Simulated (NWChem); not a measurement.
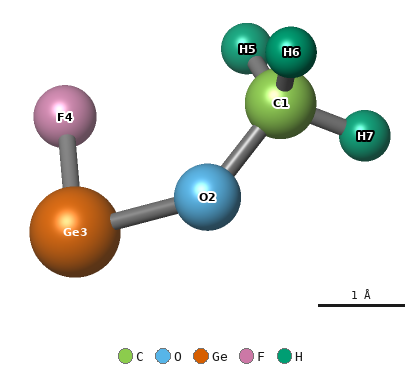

**Figure 1.** The input geometry (ball-and-stick view, seen at a tilt; atoms are numbered from 1 in the order of the input). Sticks mark near contacts.

## Energy and gradient calculation, with input and output: CH$_{3}$FGeO

CH$_{3}$FGeO, computed with MP2/6-31G*, RHF (NWChem 7.3.0).

The geometry comes from this level: PBE0-D4/def2-TZVP.

## Input file
```
start work
memory 2200 mb
charge 0

geometry units angstrom noautosym nocenter noautoz
   C    -0.504800    0.491500    0.394900
   O     0.412400    0.624200   -0.671900
   Ge    1.441700   -0.610700   -1.398400
   F     0.967400   -1.990600   -0.400200
   H    -0.548500   -0.532200    0.773800
   H    -0.208000    1.161100    1.206600
   H    -1.498700    0.788500    0.049700
end

basis spherical bse
   * library 6-31G*
end

scf
   thresh 1e-08
   maxiter 80
   noprint "final vectors analysis"
end

mp2
   freeze core 12
   tight
end

task mp2 gradient
```

Command:
```bash
nwchem work.nw > work.out
```

## What the program printed
```
Northwest Computational Chemistry Package (NWChem) 7.3.0
             --------------------------------------------------------

           Job information
           ---------------

    nwchem branch   = 7.3.0
    use scalapack   = T
    input           = work.nw
    prefix          = work.
    data base       = ./work.db
    status          = startup
    nproc           =        1

           Memory information
           ------------------

    heap     =     72089598 doubles =      550.0 Mbytes
    stack    =     72089595 doubles =      550.0 Mbytes
    global   =    144179200 doubles =     1100.0 Mbytes (distinct from heap & stack)
    total    =    288358393 doubles =     2200.0 Mbytes
    verify   = yes
    hardfail = no

           Directory information
           ---------------------

  0 permanent = .
  0 scratch   = .

                                NWChem Input Module
                                -------------------

 Scaling coordinates for geometry "geometry" by  1.889725989
 (inverse scale =  0.529177249)

                             Geometry "geometry" -> ""
                             -------------------------

 Output coordinates in angstroms (scale by  1.889725989 to convert to a.u.)

  No.       Tag          Charge          X              Y              Z
 ---- ---------------- ---------- -------------- -------------- --------------
    1 C                    6.0000    -0.50480000     0.49150000     0.39490000
    2 O                    8.0000     0.41240000     0.62420000    -0.67190000
    3 Ge                  32.0000     1.44170000    -0.61070000    -1.39840000
    4 F                    9.0000     0.96740000    -1.99060000    -0.40020000
    5 H                    1.0000    -0.54850000    -0.53220000     0.77380000
    6 H                    1.0000    -0.20800000     1.16110000     1.20660000
    7 H                    1.0000    -1.49870000     0.78850000     0.04970000

      Atomic Mass
      -----------

      C                 12.000000
      O                 15.994910
      Ge                73.921900
      F                 18.998400
      H                  1.007825

 Effective nuclear repulsion energy (a.u.)     275.6898233899

            Nuclear Dipole moment (a.u.)
            ----------------------------
        X                 Y               Z
 ---------------- ---------------- ----------------
    99.8837347976   -53.0971428819   -93.2131910305

            XYZ format geometry
            -------------------
     7
 geometry
 C                    -0.50480000     0.49150000     0.39490000
 O                     0.41240000     0.62420000    -0.67190000
 Ge                    1.44170000    -0.61070000    -1.39840000
 F                     0.96740000    -1.99060000    -0.40020000
 H                    -0.54850000    -0.53220000     0.77380000
 H                    -0.20800000     1.16110000     1.20660000
 H                    -1.49870000     0.78850000     0.04970000

 ==============================================================================
                                internuclear distances
 ------------------------------------------------------------------------------
       center one      |      center two      | atomic units |  angstroms
 ------------------------------------------------------------------------------
    2 O                |   1 C                |     2.67042  |     1.41313
    3 Ge               |   2 O                |     3.33377  |     1.76415
    4 F                |   3 Ge               |     3.34086  |     1.76790
    5 H                |   1 C                |     2.06442  |     1.09245
    6 H                |   1 C                |     2.06604  |     1.09330
    7 H                |   1 C                |     2.06595  |     1.09326
 ------------------------------------------------------------------------------
                         number of included internuclear distances:          6
 ==============================================================================

 ==============================================================================
                                 internuclear angles
 ------------------------------------------------------------------------------
        center 1       |       center 2       |       center 3       |  degrees
 ------------------------------------------------------------------------------
    2 O                |   1 C                |   5 H                |   112.07
    2 O                |   1 C                |   6 H                |   109.07
    2 O                |   1 C                |   7 H                |   109.04
    5 H                |   1 C                |   6 H                |   109.10
    5 H                |   1 C                |   7 H                |   109.13
    6 H                |   1 C                |   7 H                |   108.35
    1 C                |   2 O                |   3 Ge               |   128.60
    2 O                |   3 Ge               |   4 F                |    99.05
 ------------------------------------------------------------------------------
                            number of included internuclear angles:          8
 ==============================================================================

 Summary of "ao basis" -> "" (spherical)
 ------------------------------------------------------------------------------
       Tag                 Description            Shells   Functions and Types
 ---------------- ------------------------------  ------  ---------------------
 *                           6-31G*                   on all atoms

                      Basis "ao basis" -> "ao basis" (spherical)
                      -----
  [basis functions not shown]

 Summary of "ao basis" -> "ao basis" (spherical)
 ------------------------------------------------------------------------------
       Tag                 Description            Shells   Functions and Types
 ---------------- ------------------------------  ------  ---------------------
 C                           6-31G*                  6       14   3s2p1d
 O                           6-31G*                  6       14   3s2p1d
 Ge                          6-31G*                 12       32   5s4p3d
 F                           6-31G*                  6       14   3s2p1d
 H                           6-31G*                  2        2   2s

                                 NWChem SCF Module
                                 -----------------

  ao basis        = "ao basis"
  functions       =    80
  atoms           =     7
  closed shells   =    29
  open shells     =     0
  charge          =   0.00
  wavefunction    = RHF
  input vectors   = atomic
  output vectors  = ./work.movecs
  use symmetry    = F
  symmetry adapt  = F

 Summary of "ao basis" -> "ao basis" (spherical)
 ------------------------------------------------------------------------------
       Tag                 Description            Shells   Functions and Types
 ---------------- ------------------------------  ------  ---------------------
 C                           6-31G*                  6       14   3s2p1d
 O                           6-31G*                  6       14   3s2p1d
 Ge                          6-31G*                 12       32   5s4p3d
 F                           6-31G*                  6       14   3s2p1d
 H                           6-31G*                  2        2   2s

 Forming initial guess at       0.0s

      Superposition of Atomic Density Guess
      -------------------------------------

 Sum of atomic energies:       -2288.30307247

      Non-variational initial energy
      ------------------------------

 Total energy =   -2289.249901
 1-e energy   =   -3737.880588
 2-e energy   =    1172.940863
 HOMO         =      -0.319977
 LUMO         =      -0.030346

 Starting SCF solution at       0.5s

 ----------------------------------------------
         Quadratically convergent ROHF

 Convergence threshold     :          1.000E-08
 Maximum no. of iterations :           80
 Final Fock-matrix accuracy:          1.000E-10
 ----------------------------------------------

              iter       energy          gnorm     gmax       time
             ----- ------------------- --------- --------- --------
                 1    -2288.9517362579  1.21D+00  2.93D-01      1.2
                 2    -2289.0269128015  3.10D-01  8.46D-02      2.6
                 3    -2289.0354449781  2.29D-02  6.63D-03      4.4
                 4    -2289.0355222571  2.33D-04  5.86D-05      7.3
                 5    -2289.0355222656  4.33D-08  1.09D-08     12.5
                 6    -2289.0355222656  5.80D-10  1.14D-10     15.2

       Final RHF  results
       ------------------

         Total SCF energy =  -2289.035522265598
      One-electron energy =  -3740.035088928706
      Two-electron energy =   1175.309743273251
 Nuclear repulsion energy =    275.689823389857

        Time for solution =     14.7s

             Final eigenvalues
             -----------------

              1
    1 -405.2888
    2  -52.2209
    3  -46.3112
    4  -46.3100
    5  -46.3092
    6  -26.2464
    7  -20.5638
    8  -11.2714
    9   -7.2489
   10   -5.2233
   11   -5.2203
   12   -5.2164
   13   -1.6840
   14   -1.6782
   15   -1.6753
   16   -1.6705
   17   -1.6665
   18   -1.5150
   19   -1.3357
   20   -0.9248
   21   -0.7204
   22   -0.6448
   23   -0.6254
   24   -0.6242
   25   -0.6009
   26   -0.5858
   27   -0.4753
   28   -0.4530
   29   -0.3975
   30    0.0411
   31    0.1278
   32    0.1640
   33    0.2354
   34    0.2899
   35    0.3088
   36    0.3240
   37    0.3370
   38    0.3584
   39    0.4174

 center of mass
 --------------
 x =   1.87873918 y =  -1.00101048 z =  -1.75248618

 moments of inertia (a.u.)
 ------------------
         470.127960095818         129.985179114492         177.473774075591
         129.985179114492         390.985652229650         -50.129622524863
         177.473774075591         -50.129622524863         488.482242820530

  Mulliken analysis of the total density
  --------------------------------------

    Atom       Charge   Shell Charges
 -----------   ------   -------------------------------------------------------
    1 C    6     6.15   2.00  0.66  1.98  0.59  0.85  0.08
    2 O    8     8.77   2.00  0.88  2.88  0.98  2.02  0.02
    3 Ge  32    31.00   2.00  2.00  6.00  2.00  5.99  1.40  0.98  0.35  0.12  6.91  2.96  0.28
    4 F    9     9.58   2.00  0.92  3.27  1.06  2.32  0.01
    5 H    1     0.82   0.53  0.29
    6 H    1     0.84   0.53  0.30
    7 H    1     0.84   0.53  0.30

       Multipole analysis of the density wrt the origin
       ------------------------------------------------

     L   x y z        total         open         nuclear
     -   - - -        -----         ----         -------
     0   0 0 0     -0.000000      0.000000     58.000000

     1   1 0 0     -0.017200      0.000000     99.883735
     1   0 1 0      0.254057      0.000000    -53.097143
     1   0 0 1     -0.067862      0.000000    -93.213191

     2   2 0 0    -23.076020      0.000000    287.165264
     2   1 1 0      0.460570      0.000000   -164.505551
     2   1 0 1     -0.190293      0.000000   -257.693069
     2   0 2 0    -29.583547      0.000000    194.324821
     2   0 1 1      1.690840      0.000000    119.043396
     2   0 0 2    -23.472052      0.000000    252.197687

                   NWChem MP2 Semi-direct Energy/Gradient Module
                   ---------------------------------------------

  Basis functions       =     80
  Molecular orbitals    =     80
  Frozen core           =     12
  Frozen virtuals       =      0
  Active alpha occupied =     17
  Active beta occupied  =     17
  Active alpha virtual  =     51
  Active beta virtual   =     51
  Use MO symmetry       = F
  Use skeleton AO sym   = F

  AO/Fock/Back tols     =   1.0D-11  1.0D-11  1.0D-11

 GA uses MA = F    GA memory limited = T

 Available:
  local mem=  1.26D+08
 global mem=  1.44D+08
 local disk=  0.00D+00
   1 passes of  17:        5242880                     210781                  15353088.
   1 passes of  17: M    126152225           G      144146308           F     120909345.

 Semi-direct pass number   1 of   1  for RHF alpha+beta  at       15.2s
 Done moints_semi at       17.2s
 Done maket at       17.2s
 Done pijab at       17.2s
 Done wijab at       17.2s
 Done lai at       17.3s
 Done nonsep at       22.8s
 Done multipass loop at       22.8s

          -------------------------------------------
          SCF energy               -2289.035522265598
          Correlation energy          -0.721600991439
          Singlet pairs               -0.412461303818
          Triplet pairs               -0.309139687621
          Total MP2 energy         -2289.757123257037
          -------------------------------------------

          ---------------------------------------------------
                    Spin Component Scaled (SCS) MP2
          Same spin pairs                     -0.206093125081
          Same spin scaling factor             0.333333333333
          Opposite spin pairs                 -0.515507866358
          Opposite spin scaling fact.          1.200000000000
          SCS-MP2 correlation energy          -0.687307147990
          Total SCS-MP2 energy             -2289.722829413588
          ---------------------------------------------------

 Start laifock at       22.8s
 Done laifock at       23.5s
                                NWChem CPHF Module
                                ------------------

    scftype = RHF
    nclosed =   29
      nopen =    0
  variables =     1479
  tolerance =   1.0D-06
  max. iter =  100

 SCF residual:    5.7988490742515325E-010

            ----- linear solve (tol: 1.0E-06 prod-acc: 4.5E-14) -----

               iter nbas    rnorm     rnorm-scal   ratio     time
               ---- ---- ----------- ----------- --------- -------
                  1    1  7.5490E-02  4.4002E-01    0.0000    24.9
                  2    2  1.2563E-02  7.3225E-02    0.1664    25.5
                  3    3  5.8558E-03  3.4132E-02    0.4661    26.1
                  4    4  1.9234E-03  1.1211E-02    0.3285    26.7
                  5    5  6.5426E-04  3.8136E-03    0.3402    27.4
                  6    6  2.0775E-04  1.2110E-03    0.3175    28.0
                  7    7  7.1114E-05  4.1451E-04    0.3423    28.6
                  8    8  2.4428E-05  1.4239E-04    0.3435    29.2
                  9    9  7.7936E-06  4.5428E-05    0.3190    29.8
                 10   10  1.5698E-06  9.1500E-06    0.2014    30.4
                 11   11  3.2403E-07  1.8887E-06    0.2064    30.9
                 12   12  6.6708E-08  3.8883E-07    0.2059    31.4

 CPHF converged to   3.9D-07 in   12 iters

 Start make_tot_dens at       31.4s
 Done make_tot_dens at       31.4s
                Dipole Moments (a.u.)
                --------------
         Nuclear       SCF       SCF+MP2
       ----------- ----------- -----------
 X      99.883735   -0.017200   -0.130473
 Y     -53.097143    0.254057    0.259473
 Z     -93.213191   -0.067862    0.056839

 MP2 RHF      natural orbital occupation numbers

              1
    1    2.0000
    2    2.0000
    3    2.0000
    4    2.0000
    5    2.0000
    6    2.0000
    7    2.0000
    8    2.0000
    9    2.0000
   10    2.0000
   11    2.0000
   12    2.0000
   13    1.9931
   14    1.9928
   15    1.9927
   16    1.9927
   17    1.9927
   18    1.9901
   19    1.9869
   20    1.9816
   21    1.9770
   22    1.9763
   23    1.9749
   24    1.9737
   25    1.9722
   26    1.9627
   27    1.9621
   28    1.9610
   29    1.9529
   30    0.0352
   31    0.0345
   32    0.0310
   33    0.0273
   34    0.0189
   35    0.0185
   36    0.0165
   37    0.0150
   38    0.0136
   39    0.0124
   40    0.0113
   41    0.0095
   42    0.0092
   43    0.0085
   44    0.0084
   45    0.0077
   46    0.0072
   47    0.0068
   48    0.0061
   49    0.0052
   50    0.0049
   51    0.0048
   52    0.0046
   53    0.0042
   54    0.0041
   55    0.0039
   56    0.0038
   57    0.0038
   58    0.0037
   59    0.0034
   60    0.0033
   61    0.0025
   62    0.0019
   63    0.0019
   64    0.0018
   65    0.0015
   66    0.0014
   67    0.0010
   68    0.0010
   69    0.0009
   70    0.0009
   71    0.0007
   72    0.0007
   73    0.0006
   74    0.0005
   75    0.0005
   76    0.0003
   77    0.0002
   78    0.0001
   79   -0.0000
   80   -0.0012

  MP2 natural orbitals output to ./work.mp2nos

                         mp2 ENERGY GRADIENTS

    atom               coordinates                        gradient
                 x          y          z           x          y          z
   1 C      -0.953934   0.928800   0.746253    0.009959   0.002904  -0.012092
   2 O       0.779323   1.179567  -1.269707   -0.004667  -0.009128   0.008308
   3 Ge      2.724418  -1.154056  -2.642593   -0.003710   0.005979   0.002097
   4 F       1.828121  -3.761689  -0.756268   -0.000102   0.000355   0.000006
   5 H      -1.036515  -1.005712   1.462270   -0.000597   0.000289   0.000558
   6 H      -0.393063   2.194161   2.280143   -0.000772  -0.000300   0.000255
   7 H      -2.832132   1.490049   0.093919   -0.000112  -0.000099   0.000868

                 ----------------------------------------
                 |  Time  |  1-e(secs)   |  2-e(secs)   |
                 ----------------------------------------
                 |  CPU   |       0.00   |       6.65   |
                 ----------------------------------------
                 |  WALL  |       0.00   |       6.65   |
                 ----------------------------------------
 -----------------------
 Task  times  cpu:       38.8s     wall:       38.8s
 Total times  cpu:       38.8s     wall:       38.8s
```

## Results in brief

| quantity | value |
| --- | --- |
| outcome | converged |
| total energy | −2289.757123 hartree |
| SCF energy | −2289.035522 hartree |
| correlation energy | −0.721601 hartree |
| basis functions | 80 |
| largest force | 0.819 eV/Å |
| hardware | 1 thread of AMD EPYC (Zen 5), 32 GiB of memory available, shared host |
| wall time | 39 s |
| peak memory | 0.25 GiB |
